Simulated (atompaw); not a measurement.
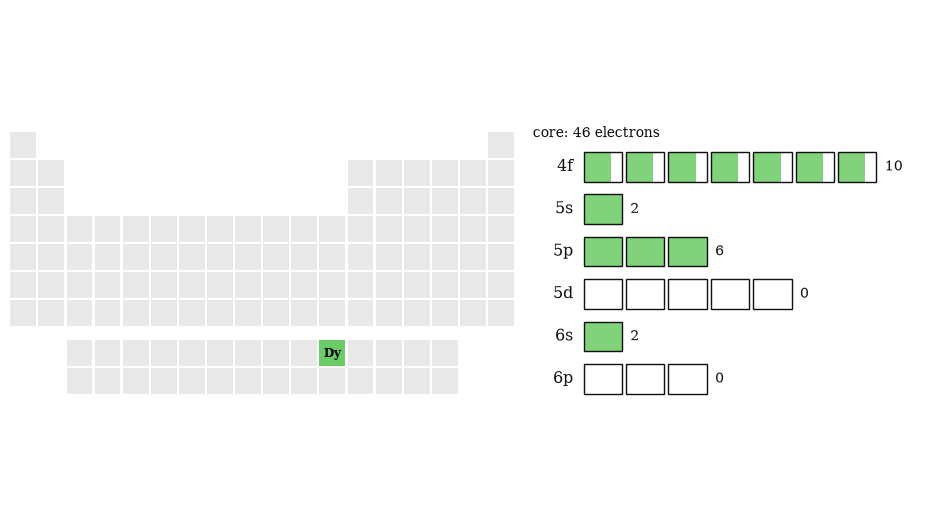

Figure 1. Left, the place of dysprosium in the periodic table; right, the valence shells of the reference configuration: a box for each of the 2l + 1 orbitals, shaded by the share of the shell that is filled, with the electron count at the right.

## Run report: Dy, pseudopotential generation

- system: dysprosium (Dy, Z = 66), core [Kr] 4d10, reference valence 4f10 5s2 5p6 5d0 6s2 6p0, valence charge 20.
- method: PAW (atompaw) potential, LDA (PW92), non-relativistic, made with atompaw 4.2.0.5

Key numbers:

- outcome: generated
- cutoffs needed: 200 Ry and 300 Ry (the cutoffs, on a coarse ladder, from which the occupation-weighted sum of valence levels, in a spherical-Bessel basis at the reference potential, stays within 10 and 1 mRy of its value at 400 Ry); ghost states and empty shells don't enter this sum
- ghost test: no ghost state below the valence levels in the s, p, d, f channels (spherical-Bessel basis up to 400 Ry, 20 bohr box)
- lowest eigenvalue of the overlap operator S in a Bessel basis (separate test): 0.068 (s channel)
- overlap eigenvalues printed by atompaw (projector basis): 0.0547, 0.0704, 0.64, 0.856, 2.66, 18, 94, 271
- share of each valence orbital outside the PAW sphere: 5s 1 %, 6s 88 %, 5p 5 %, 6p 96 %, 5d 51 %, 4f 1 %
- range over which the phases arctan(r u′/u) at the test radius agree within 0.05 rad (a looser test near the poles than one of phase shifts): s: up to about 4.4 Ry; p: over the whole range computed; d: up to about 3.2 Ry; f: over the whole range computed
- valence energy, all-electron and PAW: −742.7570 and −742.7589 Ry
- hardware: 1 CPU thread, shared host
- wall time: 1.6 s

Input:
```
Dy 66
LDA-PW loggrid 2001 logderivrange -5 5 251
6 6 5 4 0 0
6 1 0
5 2 0
4 3 10
0 0 0
c
c
c
c
v
v
c
c
c
v
v
c
c
v
v
3
2.70 1.95 2.30 1.35
n
n
y
0.6
n
y
1.61
n
custom rrkj gramschmidtortho besselshape
4 -0.5 troulliermartins
2.25
2.70
2.55
2.30
2.70
2.70
1.00
1.00
```

The lines that ask for output files, and the closing END, are left off the end of the input.

Command:
```bash
atompaw < Dy.input > Dy.log
```

Output:
```
 Completed calculations for Dy (AE)

 Exchange-correlation type: LDA, Perdew-Wang correlation

 Radial integration grid is logarithmic
 r0 =   1.0276580E-04 h =   6.7825429E-03   n =      2001 rmax =   8.0000000E+01

 Non-relativistic calculation

 AEatom converged in  34 iterations
   nz     =  66.00
   delta  =       1.641279289616E-14

 All Electron Orbital energies:
  n  l      occupancy      energy
  1  0      2.0000000E+00 -3.6864594E+03
  2  0      2.0000000E+00 -5.9068565E+02
  3  0      2.0000000E+00 -1.3059863E+02
  4  0      2.0000000E+00 -2.5102088E+01
  5  0      2.0000000E+00 -3.0955386E+00
  6  0      2.0000000E+00 -2.6565604E-01
  2  1      6.0000000E+00 -5.6311703E+02
  3  1      6.0000000E+00 -1.1818362E+02
  4  1      6.0000000E+00 -2.0187766E+01
  5  1      6.0000000E+00 -1.8066148E+00
  6  1      0.0000000E+00 -1.0094170E-01
  3  2      1.0000000E+01 -9.4973183E+01
  4  2      1.0000000E+01 -1.1372282E+01
  5  2      0.0000000E+00 -1.5057270E-01
  4  3      1.0000000E+01 -5.3017513E-01

 Total energy
   Total                    :   -23275.68408401396664

 ---
 Completed calculations for Dy (SC)

 Exchange-correlation type: LDA, Perdew-Wang correlation

 Radial integration grid is logarithmic
 r0 =   1.0276580E-04 h =   6.7825429E-03   n =      2001 rmax =   8.0000000E+01

 Non-relativistic calculation

 SCatom converged in   4 iterations
   nz     =  66.00
   delta  =       3.824360184902E-17

 Valence Electron Orbital energies:
  n  l      occupancy      energy
   5  0      2.0000000E+00 -3.0955386E+00
   6  0      2.0000000E+00 -2.6565604E-01
   5  1      6.0000000E+00 -1.8066148E+00
   6  1      0.0000000E+00 -1.0094170E-01
   5  2      0.0000000E+00 -1.5057270E-01
   4  3      1.0000000E+01 -5.3017513E-01

 Total energy
   Total                    :   -23275.68408406899835
   Valence                  :     -742.75697336542885

 PAW parameters:
       lmax =            3
         rc =    2.7114975976617850
        irc =         1502
   rc_shape =    1.9580017867441251
    rc_vloc =    2.3041535169027183
    rc_core =    1.3574988463763993
   Vloc: Norm-conserving Troullier-Martins with l= 4;e=  -5.0000E-01
   Projector type: RRKJ pseudization + Gram-Schmidt ortho.
   Bessel compensation charge shape zeroed at   1.9580E+00

 Number of basis functions     8
 No.   n  nodes  l      Energy         Cp coeff         Occ
  1    5    4    0   -0.3095539E+01  0.1000000E+01  0.2000000E+01
  2    6    5    0   -0.2656560E+00 -0.8402175E-01  0.2000000E+01
  3    5    3    1   -0.1806615E+01  0.1000000E+01  0.6000000E+01
  4    6    4    1   -0.1009417E+00 -0.5562054E+00  0.0000000E+00
  5    5    2    2   -0.1505727E+00  0.1000000E+01  0.0000000E+00
  6  999    3    2    0.6000000E+00  0.7842573E-01  0.0000000E+00
  7    4    0    3   -0.5301751E+00  0.1000000E+01  0.1000000E+02
  8  999    1    3    0.1610000E+01  0.9750992E-02  0.0000000E+00

 Eigenvalues of overlap operator (in the basis of projectors):
    1        5.47270803E-02
    2        7.04131793E-02
    3        6.39949455E-01
    4        8.56015589E-01
    5        2.66299690E+00
    6        1.80030888E+01
    7        9.39752981E+01
    8        2.71056704E+02

 Orbital leakage outside PAW augmentation regions
   orb  is_core?  %out_of_sphere
   1 0    T           0.00
   2 0    T          -0.00
   3 0    T          -0.00
   4 0    T           0.00
   5 0    F           1.35
   6 0    F          88.31
   2 1    T           0.00
   3 1    T          -0.00
   4 1    T           0.00
   5 1    F           4.53
   6 1    F          96.22
   3 2    T           0.00
   4 2    T           0.00
   5 2    F          51.08
   4 3    F           0.77

 Summary of PAW energies
   Total valence energy     :   -742.75886710187308
   Smooth energy            :    165.23409074718938
   One center               :   -907.99295784906246
   Smooth kinetic           :    158.94129513505050
   Vloc energy              :      9.04057308866340
   Smooth exch-corr         :    -26.29638686084685
   One-center xc            :   -464.62469869910308
```

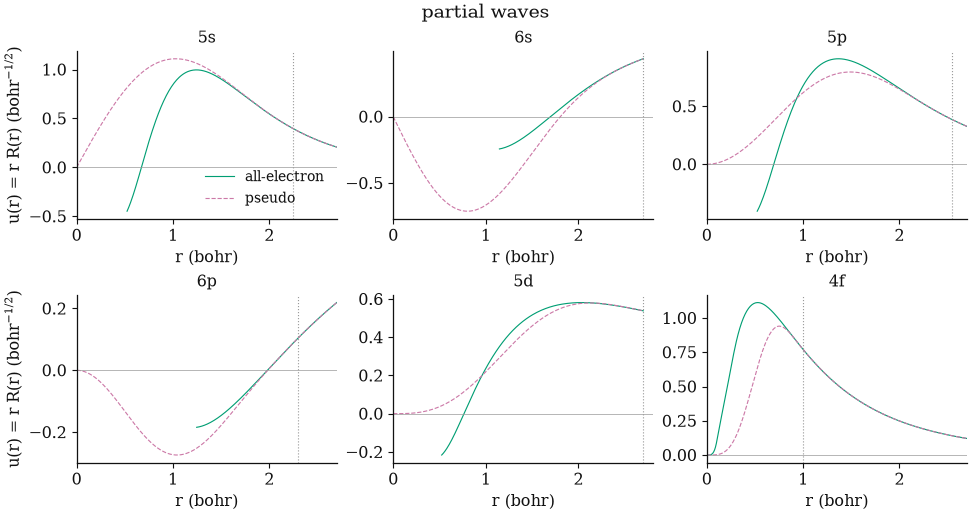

Figure 2. Partial waves u(r) = r R(r), all-electron (solid) and pseudo (dashed). Dotted lines mark the matching radii. The innermost oscillations of some all-electron curves aren't drawn. Pseudo-waves: 5s has no node; 6s has a node at about 1.8 bohr; 5p has no node; 6p has a node at about 2.0 bohr; 5d has no node; 4f has no node. A node in 6s and 6p is allowed, since a lower shell of the same l is also in the valence.

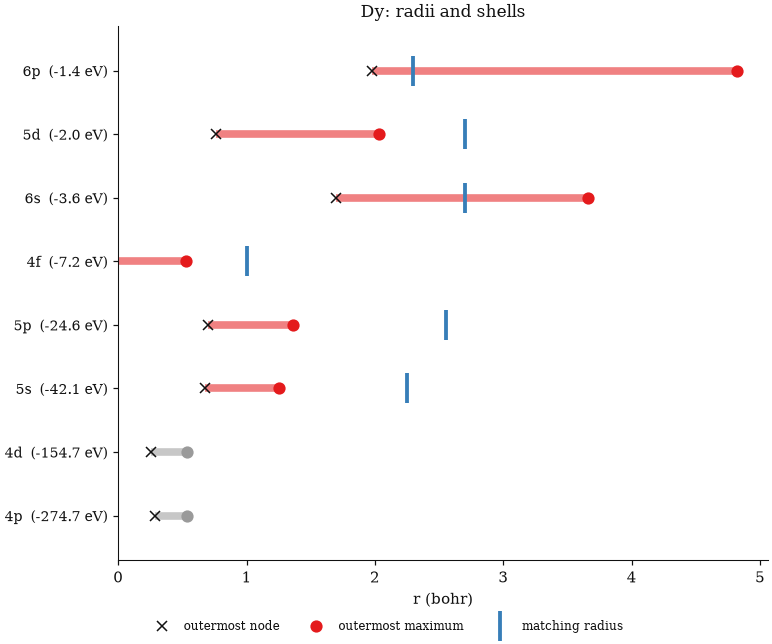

Figure 3. Outer shells of the all-electron reference atom: each bar runs from the outermost node (or the nucleus) to the outermost maximum of u(r); the tick is the radius chosen for the pseudo-wave. Shells without a tick have no pseudo-wave of their own. Levels, nodes and maxima are from ld1.x, non-relativistic.

- Radii against the shells: 5s: 2.25 bohr, outside the maximum; 5p: 2.55 bohr, outside the maximum; 4f: 1.00 bohr, outside the maximum; 6s: 2.70 bohr, between node and maximum; 5d: 2.70 bohr, outside the maximum; 6p: 2.30 bohr, between node and maximum.

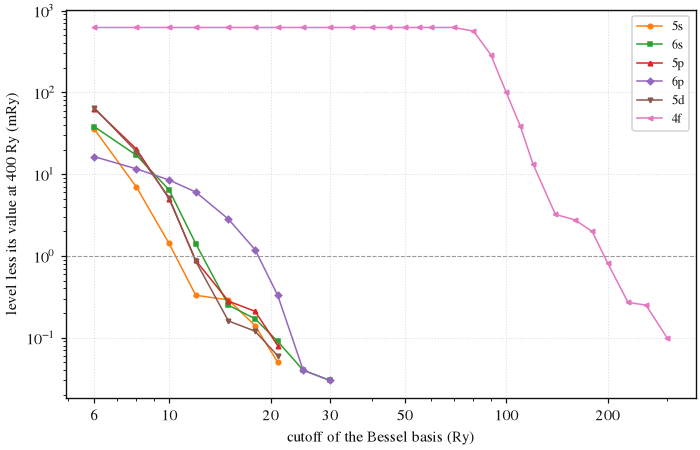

Figure 4. The pseudo-atom Hamiltonian at the reference potential is diagonalised in spherical Bessel functions (20 bohr box) up to the cutoff. Curves: distance of each valence level from its value at 400 Ry.

- Cutoffs for 10 and 1 mRy in the occupation-weighted sum of levels: 200 Ry and 300 Ry, on the ladder of cutoffs that was run.
- Hardest occupied shell: 4f: its level needs 200 Ry to come within 1 mRy, against 15 Ry for 6s.
- Cutoffs from which each level stays within 1 mRy: 5s: 12 Ry; 6s: 15 Ry; 5p: 12 Ry; 6p: 21 Ry; 5d: 12 Ry; 4f: 200 Ry.
